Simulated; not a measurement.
Nudged elastic band, with input and output: CH₅ClGe

System: CH₅ClGe.
Method: RHF/def2-SVP.

It belongs to a series of runs on one base structure; here: band between the two ends. Figures and captions count atoms from 1; the log counts them from 0 in places.

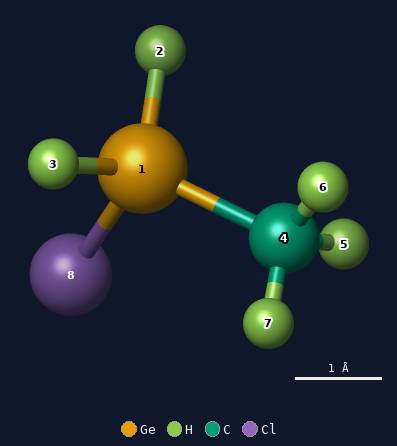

*The starting structure (ball-and-stick view, seen at a tilt; atoms are numbered from 1 in the order of the input). Sticks mark near contacts.*

Bond lengths as drawn: Cl–Ge 2.18 Å, C–Ge 1.95 Å, C–H 1.09 Å and Ge–H 1.53 Å.

Results in brief:

| quantity | value |
| --- | --- |
| outcome | converged |
| highest image above the start | 3.463 eV |
| highest image above the end | 1.962 eV |
| hardware | 1 thread of Intel Xeon (Sapphire Rapids), 32 GiB of memory available, shared host |
| wall time | 3.2 min |
| peak memory | 0.19 GiB |

Notes:

Whether the highest image is a saddle point, and of what order, was not checked.

Input file:
```yaml
crystal:
  periodic: [false, false, false]
  atoms:
    - { symbol: Ge, position_ang: [0.189424, 0.06386, 0.164428] }
    - { symbol: H, position_ang: [-0.039581, -0.118717, 1.665328] }
    - { symbol: H, position_ang: [1.683896, 0.147933, -0.148769] }
    - { symbol: C, position_ang: [-0.809394, 1.569336, -0.562397] }
    - { symbol: H, position_ang: [-1.874356, 1.445712, -0.365891] }
    - { symbol: H, position_ang: [-0.473489, 2.500007, -0.101356] }
    - { symbol: H, position_ang: [-0.659028, 1.638309, -1.6398] }
    - { symbol: Cl, position_ang: [-0.543772, -1.752738, -0.796943] }
basis:
  gaussian: { orbitals: def2-SVP }
hamiltonian:
  xc: hf
neb:
  order_check: false
  images: 9
  f_tol: 0.05
  max_iterations: 60
  final_atoms:
    - { symbol: Ge, position_ang: [-1.47202468, -0.11734519, 0.43977925] }
    - { symbol: H, position_ang: [2.21227489, -0.03861472, 1.45607471] }
    - { symbol: H, position_ang: [2.38863433, 0.25885371, 0.79335521] }
    - { symbol: C, position_ang: [-1.11749584, 1.50983812, -0.64356382] }
    - { symbol: H, position_ang: [-1.9267523, 1.64403825, -1.36904046] }
    - { symbol: H, position_ang: [-1.05585921, 2.40019566, -0.01414295] }
    - { symbol: H, position_ang: [-0.18900219, 1.40029021, -1.21044277] }
    - { symbol: Cl, position_ang: [-1.366075, -1.56355405, -1.23741918] }
  initial_path:
    images:
      - { positions_ang: [[0.189424, 0.06386, 0.164428], [-0.039581, -0.118717, 1.665328], [1.683896, 0.147933, -0.148769], [-0.809394, 1.569336, -0.562397], [-1.874356, 1.445712, -0.365891], [-0.473489, 2.500007, -0.101356], [-0.659028, 1.638309, -1.6398], [-0.543772, -1.752738, -0.796943]] }
      - { positions_ang: [[0.15139535, 0.05118136, 0.13203006], [0.18559135, -0.09369689, 1.60702479], [1.67974521, 0.11802918, -0.01004866], [-0.83216953, 1.57517161, -0.58081301], [-1.89521244, 1.42596768, -0.47049039], [-0.55798521, 2.47772598, -0.05615729], [-0.61095029, 1.70400357, -1.6262347], [-0.64671443, -1.7646805, -0.7807108]] }
      - { positions_ang: [[0.1133667, 0.03850271, 0.09963212], [0.41076369, -0.06867678, 1.54872159], [1.67559441, 0.08812537, 0.12867167], [-0.85494507, 1.58100723, -0.59922903], [-1.91606887, 1.40622337, -0.57508978], [-0.64248141, 2.45544495, -0.01095858], [-0.56287259, 1.76969815, -1.6126694], [-0.74965686, -1.77662301, -0.76447859]] }
      - { positions_ang: [[0.07533805, 0.02582407, 0.06723417], [0.63593604, -0.04365667, 1.49041838], [1.67144362, 0.05822155, 0.26739201], [-0.8777206, 1.58684284, -0.61764504], [-1.93692531, 1.38647905, -0.67968917], [-0.72697762, 2.43316393, 0.03424013], [-0.51479488, 1.83539272, -1.5991041], [-0.85259929, -1.78856551, -0.74824639]] }
      - { positions_ang: [[0.0373094, 0.01314543, 0.03483623], [0.86110839, -0.01863656, 1.43211517], [1.66729283, 0.02831774, 0.40611234], [-0.90049614, 1.59267846, -0.63606105], [-1.95778175, 1.36673474, -0.78428856], [-0.81147382, 2.41088291, 0.07943885], [-0.46671718, 1.9010873, -1.5855388], [-0.95554173, -1.80050801, -0.73201418]] }
      - { positions_ang: [[-0.00071925, 0.00046678, 0.00243829], [1.08628073, 0.00638355, 1.37381197], [1.66314203, -0.00158608, 0.54483268], [-0.92327167, 1.59851407, -0.65447707], [-1.97863819, 1.34699042, -0.88888795], [-0.89597003, 2.38860189, 0.12463756], [-0.41863947, 1.96678187, -1.57197349], [-1.05848416, -1.81245052, -0.71578198]] }
      - { positions_ang: [[-0.29498034, -0.02309561, 0.08990648], [1.31147956, -0.0026161, 1.39026452], [1.80824049, 0.05050188, 0.59453718], [-0.96211651, 1.58077888, -0.65229442], [-1.96826101, 1.40639999, -0.98491845], [-0.92794786, 2.39092064, 0.09688146], [-0.37271202, 1.85348354, -1.49966735], [-1.12000233, -1.76267122, -0.82010942]] }
      - { positions_ang: [[-0.58924142, -0.04665801, 0.17737467], [1.5366784, -0.01161575, 1.40671706], [1.95333895, 0.10258984, 0.64424169], [-1.00096134, 1.56304369, -0.65011177], [-1.95788383, 1.46580956, -1.08094895], [-0.9599257, 2.3932394, 0.06912536], [-0.32678456, 1.74018521, -1.4273612], [-1.1815205, -1.71289193, -0.92443686]] }
      - { positions_ang: [[-0.88350251, -0.0702204, 0.26484286], [1.76187723, -0.02061541, 1.42316961], [2.09843741, 0.1546778, 0.6939462], [-1.03980617, 1.5453085, -0.64792912], [-1.94750665, 1.52521912, -1.17697945], [-0.99190354, 2.39555815, 0.04136925], [-0.2808571, 1.62688688, -1.35505506], [-1.24303866, -1.66311264, -1.0287643]] }
      - { positions_ang: [[-1.17776359, -0.0937828, 0.35231105], [1.98707606, -0.02961506, 1.43962216], [2.24353587, 0.20676576, 0.74365071], [-1.07865101, 1.52757331, -0.64574647], [-1.93712948, 1.58462869, -1.27300995], [-1.02388138, 2.39787691, 0.01361315], [-0.23492965, 1.51358854, -1.28274891], [-1.30455683, -1.61333335, -1.13309174]] }
      - { positions_ang: [[-1.47202468, -0.11734519, 0.43977925], [2.21227489, -0.03861472, 1.45607471], [2.38863433, 0.25885371, 0.79335521], [-1.11749584, 1.50983812, -0.64356382], [-1.9267523, 1.64403825, -1.36904046], [-1.05585921, 2.40019566, -0.01414295], [-0.18900219, 1.40029021, -1.21044277], [-1.366075, -1.56355405, -1.23741918]] }
```

Run as:
```bash
dft run input.yaml --threads 1 --pin off --max-ram 2048MiB --backend cpu --events-out ev --progress --plain --runs-dir out
```

What the program printed:
```
Engine: dft, x86_64-unknown-linux-gnu
Functional definition: HF
  exchange = exact_x
  correlation = 0
942 factors; integrals over basis functions are off by at most 3.8e-4 eV
mean field evaluation 1: about -70074.6959 eV, gradient 2.3e1 eV
mean field evaluation 2: about -70074.7262 eV, gradient 2.3e1 eV
mean field evaluation 4: about -70076.2819 eV, gradient 2.4e0 eV
mean field evaluation 8: about -70076.3004 eV, gradient 5.4e-5 eV
mean field -70076.30041853 eV, -2575.2565409585 hartree, gradient 1.7e-5 eV, S^2 0.000000; 0 other end points of the search recorded, 0 dependent functions left out
the calculation of the forces begins
reference -70076.30041853 eV, -2575.2565409585 hartree; 30, 30 occupied and 59, 59 virtual orbitals, 942 factors
935 factors; integrals over basis functions are off by at most 5.4e-4 eV
mean field evaluation 16: about -70074.7951 eV, gradient 8.0e-1 eV
mean field -70074.79918260 eV, -2575.2013715557 hartree, gradient 2.3e-5 eV, S^2 0.000000; 0 other end points of the search recorded, 0 dependent functions left out
[... from here on the field's lines of each further geometry are left out, up to the last ...]
NEB iter   1: max|band force component| = 4.258e0 eV/Å  barrier→ = 4.9997 eV  barrier← = 3.4984 eV  Δτ_max = 0.2000 Å  (384 SCF iters)
NEB iter   2: max|band force component| = 2.557e0 eV/Å  barrier→ = 4.3859 eV  barrier← = 2.8847 eV  Δτ_max = 0.2000 Å  (310 SCF iters)
NEB iter   3: max|band force component| = 1.163e0 eV/Å  barrier→ = 3.7944 eV  barrier← = 2.2931 eV  Δτ_max = 0.2000 Å  (303 SCF iters)
NEB iter   4: max|band force component| = 1.150e0 eV/Å  barrier→ = 3.6522 eV  barrier← = 2.1510 eV  Δτ_max = 0.2000 Å  (304 SCF iters)
NEB iter   5: max|band force component| = 6.681e-1 eV/Å  barrier→ = 3.0212 eV  barrier← = 1.5199 eV  Δτ_max = 0.1956 Å  (299 SCF iters)
NEB iter   6: max|band force component| = 1.159e0 eV/Å  barrier→ = 3.5299 eV  barrier← = 2.0287 eV  Δτ_max = 0.0981 Å  (304 SCF iters)
NEB iter   7: max|band force component| = 8.852e-1 eV/Å  barrier→ = 3.5201 eV  barrier← = 2.0189 eV  Δτ_max = 0.0965 Å  (313 SCF iters)
NEB iter   8: max|band force component| = 1.615e0 eV/Å  barrier→ = 3.3527 eV  barrier← = 1.8515 eV  CI = image 4  Δτ_max = 0.0929 Å  (314 SCF iters)
NEB iter   9: max|band force component| = 2.253e-1 eV/Å  barrier→ = 3.4764 eV  barrier← = 1.9752 eV  CI = image 4  Δτ_max = 0.0753 Å  (310 SCF iters)
NEB iter  10: max|band force component| = 1.308e-1 eV/Å  barrier→ = 3.4701 eV  barrier← = 1.9689 eV  CI = image 4  Δτ_max = 0.1075 Å  (314 SCF iters)
NEB iter  11: max|band force component| = 1.389e-1 eV/Å  barrier→ = 3.4666 eV  barrier← = 1.9654 eV  CI = image 4  Δτ_max = 0.0512 Å  (323 SCF iters)
NEB iter  12: max|band force component| = 9.072e-2 eV/Å  barrier→ = 3.4644 eV  barrier← = 1.9631 eV  CI = image 4  Δτ_max = 0.0540 Å  (316 SCF iters)
NEB iter  13: max|band force component| = 6.106e-2 eV/Å  barrier→ = 3.4637 eV  barrier← = 1.9625 eV  CI = image 4  Δτ_max = 0.0539 Å  (312 SCF iters)
the calculation of the forces begins
reference -70074.79875181 eV, -2575.2013557243 hartree; 30, 30 occupied and 59, 59 virtual orbitals, 935 factors
944 factors; integrals over basis functions are off by at most 1.2e-3 eV
mean field -70072.83689579 eV, -2575.1292588455 hartree, gradient 2.0e-5 eV, S^2 0.000000; 1 other end points of the search recorded, 0 dependent functions left out
the calculation of the forces begins
reference -70072.83689579 eV, -2575.1292588455 hartree; 30, 30 occupied and 59, 59 virtual orbitals, 944 factors
NEB iter  14: max|band force component| = 4.103e-2 eV/Å  barrier→ = 3.4635 eV  barrier← = 1.9623 eV  CI = image 4  Δτ_max = 0.0000 Å  (635 SCF iters)
```

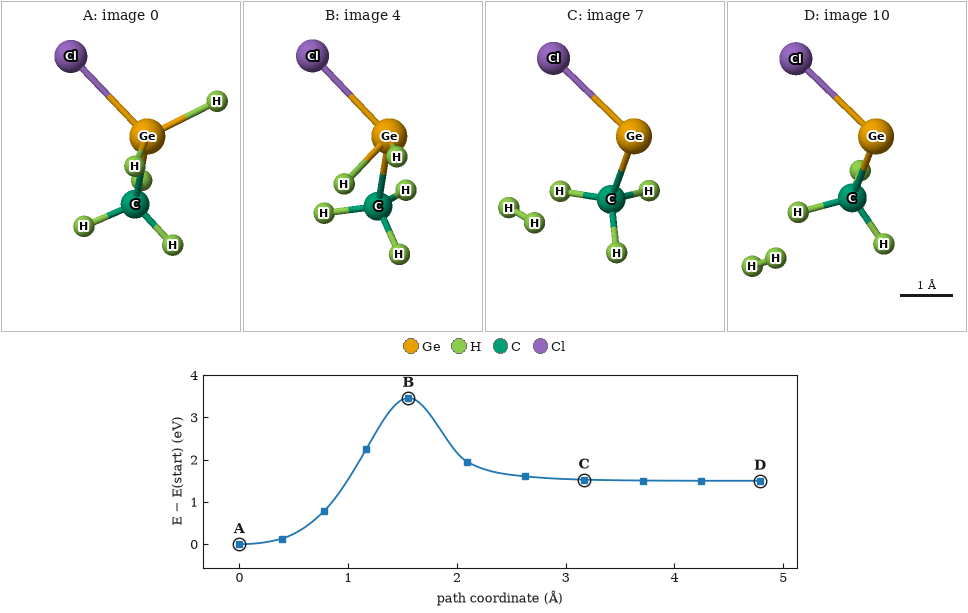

*Images of the last band (counted from 0; ball-and-stick, seen at a tilt) above the energy along the path; the line is a cubic interpolation that uses the forces.*

The highest image is number 4, 3.464 eV above the start and 1.962 eV above the end (the climbing image); the end lies 1.501 eV above the start. The path is 4.79 Å long. The band converged in 14 iterations.

```
Total energy: -70072.83689579 eV, -2575.1292588455 hartree
Atom 0 at    -0.394870    -0.053254     0.415993 Å, force     0.020246    -0.003108    -0.005025 eV/Å
Atom 1 at     0.863322    -0.072197     1.326903 Å, force     0.001346     0.011216     0.017695 eV/Å
Atom 2 at     1.313268     0.265517     0.268807 Å, force    -0.008556    -0.018681    -0.004662 eV/Å
Atom 3 at    -0.890038     1.559813    -0.590438 Å, force    -0.025131     0.015101     0.011608 eV/Å
Atom 4 at    -1.975144     1.650289    -0.594337 Å, force     0.007441    -0.002957     0.000183 eV/Å
Atom 5 at    -0.465763     2.431074    -0.091352 Å, force    -0.000358    -0.003745    -0.011776 eV/Å
Atom 6 at    -0.527938     1.506961    -1.614086 Å, force     0.006013    -0.000960    -0.000445 eV/Å
Atom 7 at    -0.449138    -1.794501    -0.906890 Å, force    -0.001001     0.003134    -0.007578 eV/Å
Dipole moment:    -0.012217     0.536424     0.185588 e Å
this run last wrote the band of iteration 14 to [file]
```

The last band as extended XYZ (Å, eV, eV/Å):
```
8
Properties=species:S:1:pos:R:3:forces:R:3 image=0 energy=-70076.30042
Ge    0.1894    0.0639    0.1644   -0.0021  -0.0082  -0.0006
H    -0.0396   -0.1187    1.6653    0.0022   0.0010  -0.0023
H     1.6839    0.1479   -0.1488   -0.0037  -0.0015   0.0008
C    -0.8094    1.5693   -0.5624    0.0050   0.0006   0.0025
H    -1.8744    1.4457   -0.3659   -0.0051   0.0003   0.0000
H    -0.4735    2.5000   -0.1014   -0.0003   0.0044   0.0007
H    -0.6590    1.6383   -1.6398   -0.0002  -0.0012  -0.0028
Cl   -0.5438   -1.7527   -0.7969    0.0043   0.0046   0.0018
8
Properties=species:S:1:pos:R:3:forces:R:3 image=1 energy=-70076.16927
Ge    0.1085    0.0465    0.2097    0.2800   0.0708  -0.0805
H     0.1717   -0.1964    1.7147   -0.5604   0.0080   0.0932
H     1.5687    0.2577   -0.1497    0.2990  -0.0532  -0.2976
C    -0.8551    1.5618   -0.5572    0.0920  -0.0182   0.0120
H    -1.9442    1.5609   -0.5198    0.0633  -0.2032   0.1722
H    -0.4782    2.4731   -0.0903   -0.0534   0.0588  -0.0028
H    -0.5468    1.5674   -1.6046   -0.0872   0.0991  -0.0120
Cl   -0.5511   -1.7773   -0.7881   -0.0333   0.0379   0.1153
8
Properties=species:S:1:pos:R:3:forces:R:3 image=2 energy=-70075.52066
Ge   -0.0208    0.0233    0.2516    1.2593   0.2562  -0.4754
H     0.4401   -0.1823    1.6772   -1.5312  -0.3272   0.9625
H     1.4380    0.2963   -0.0147    0.7352   0.1363  -1.1344
C    -0.8964    1.5602   -0.5733    0.0074  -0.0543   0.1219
H    -1.9799    1.6390   -0.5998   -0.0430  -0.1865   0.1862
H    -0.4687    2.4456   -0.1009   -0.0969   0.0702  -0.0140
H    -0.5191    1.5115   -1.5983   -0.1356   0.0816   0.0594
Cl   -0.5194   -1.7999   -0.8272   -0.1953   0.0237   0.2938
8
Properties=species:S:1:pos:R:3:forces:R:3 image=3 energy=-70074.05400
Ge   -0.1917   -0.0099    0.3193    2.5420   0.5031  -1.1839
H     0.6818   -0.1306    1.5301   -1.8912  -0.7027   2.2307
H     1.3383    0.2866    0.1321    0.3606   0.2971  -1.8348
C    -0.9054    1.5631   -0.5842   -0.2953   0.0135   0.2003
H    -1.9837    1.6563   -0.6107   -0.1996   0.0080   0.0605
H    -0.4650    2.4341   -0.0989   -0.0671   0.0181   0.0007
H    -0.5180    1.4985   -1.6043   -0.0991  -0.0471   0.1829
Cl   -0.4825   -1.8044   -0.8688   -0.3504  -0.0900   0.3436
8
Properties=species:S:1:pos:R:3:forces:R:3 image=4 energy=-70072.83690
Ge   -0.3949   -0.0533    0.4160    0.0202  -0.0031  -0.0050
H     0.8633   -0.0722    1.3269    0.0013   0.0112   0.0177
H     1.3133    0.2655    0.2688   -0.0086  -0.0187  -0.0047
C    -0.8900    1.5598   -0.5904   -0.0251   0.0151   0.0116
H    -1.9751    1.6503   -0.5943    0.0074  -0.0030   0.0002
H    -0.4658    2.4311   -0.0914   -0.0004  -0.0037  -0.0118
H    -0.5279    1.5070   -1.6141    0.0060  -0.0010  -0.0004
Cl   -0.4491   -1.7945   -0.9069   -0.0010   0.0031  -0.0076
8
Properties=species:S:1:pos:R:3:forces:R:3 image=5 energy=-70074.34511
Ge   -0.7399   -0.1114    0.5245   -1.1070  -0.2033   0.3400
H     1.1334    0.0136    1.1321    0.8004   0.2784  -0.5639
H     1.3701    0.2313    0.4253    0.1566  -0.1087   0.5595
C    -0.8902    1.5312   -0.5919   -0.0035  -0.0501  -0.0289
H    -1.9760    1.6800   -0.6112    0.0254   0.0895  -0.1227
H    -0.4627    2.4002   -0.0812    0.0080  -0.1038   0.0037
H    -0.5278    1.4886   -1.6172    0.0554  -0.0677  -0.0229
Cl   -0.4332   -1.7399   -0.9658    0.0648   0.1657  -0.1648
8
Properties=species:S:1:pos:R:3:forces:R:3 image=6 energy=-70074.69539
Ge   -1.0413   -0.1531    0.5172   -0.1416  -0.0263  -0.0071
H     1.3947    0.1049    1.2011    0.1416   0.0466   0.0417
H     1.5593    0.2133    0.4807    0.0983  -0.0016   0.0133
C    -0.9558    1.4991   -0.5940   -0.0334  -0.0200   0.0049
H    -2.0016    1.7896   -0.7438   -0.0232   0.0578  -0.0593
H    -0.4761    2.3134   -0.0430   -0.0168  -0.0387   0.0175
H    -0.4847    1.3855   -1.5699    0.0166  -0.0511   0.0294
Cl   -0.5209   -1.6591   -1.0337   -0.0416   0.0332  -0.0404
8
Properties=species:S:1:pos:R:3:forces:R:3 image=7 energy=-70074.77252
Ge   -1.2608   -0.1578    0.4711   -0.0240  -0.0058  -0.0033
H     1.6560    0.2351    1.2753    0.0352   0.0203   0.0130
H     1.7761    0.0827    0.5544    0.0289  -0.0187   0.0041
C    -1.0149    1.4959   -0.6068   -0.0176   0.0031  -0.0054
H    -2.0139    1.8338   -0.9069   -0.0023   0.0062  -0.0154
H    -0.5803    2.2874    0.0098   -0.0121  -0.0024   0.0071
H    -0.4146    1.3522   -1.5044    0.0083  -0.0040   0.0086
Cl   -0.6738   -1.6355   -1.0777   -0.0164   0.0014  -0.0087
8
Properties=species:S:1:pos:R:3:forces:R:3 image=8 energy=-70074.79332
Ge   -1.3909   -0.1304    0.4619   -0.0092  -0.0001   0.0103
H     1.8755    0.2738    1.2792    0.0105   0.0024  -0.0098
H     1.9445   -0.0452    0.6071    0.0057  -0.0099   0.0118
C    -1.0532    1.5121   -0.6049    0.0079  -0.0162   0.0108
H    -1.9844    1.7678   -1.1236   -0.0111  -0.0006  -0.0105
H    -0.7984    2.3485    0.0500   -0.0128   0.0158   0.0006
H    -0.2758    1.3753   -1.3560    0.0128   0.0111  -0.0067
Cl   -0.8436   -1.6081   -1.0992   -0.0039  -0.0026  -0.0065
8
Properties=species:S:1:pos:R:3:forces:R:3 image=9 energy=-70074.79875
Ge   -1.4420   -0.1174    0.4650    0.0036   0.0172   0.0036
H     2.0326    0.1639    1.3683    0.0025   0.0047   0.0012
H     2.1568    0.0461    0.6411    0.0027  -0.0091  -0.0001
C    -1.0806    1.5149   -0.6102   -0.0120  -0.0183   0.0067
H    -1.9178    1.6666   -1.3001    0.0013  -0.0008  -0.0042
H    -0.9939    2.3966    0.0278   -0.0025   0.0070   0.0007
H    -0.1769    1.4046   -1.2126    0.0050   0.0066   0.0013
Cl   -1.1045   -1.5816   -1.1647   -0.0006  -0.0071  -0.0093
8
Properties=species:S:1:pos:R:3:forces:R:3 image=10 energy=-70074.79918
Ge   -1.4720   -0.1173    0.4398    0.0056  -0.0002  -0.0059
H     2.2123   -0.0386    1.4561    0.0035   0.0073  -0.0129
H     2.3886    0.2589    0.7934   -0.0026  -0.0074   0.0138
C    -1.1175    1.5098   -0.6436   -0.0155   0.0161  -0.0121
H    -1.9268    1.6440   -1.3690    0.0184  -0.0048   0.0127
H    -1.0559    2.4002   -0.0141    0.0035  -0.0084  -0.0067
H    -0.1890    1.4003   -1.2104   -0.0106  -0.0002   0.0103
Cl   -1.3661   -1.5636   -1.2374   -0.0023  -0.0025   0.0009
```
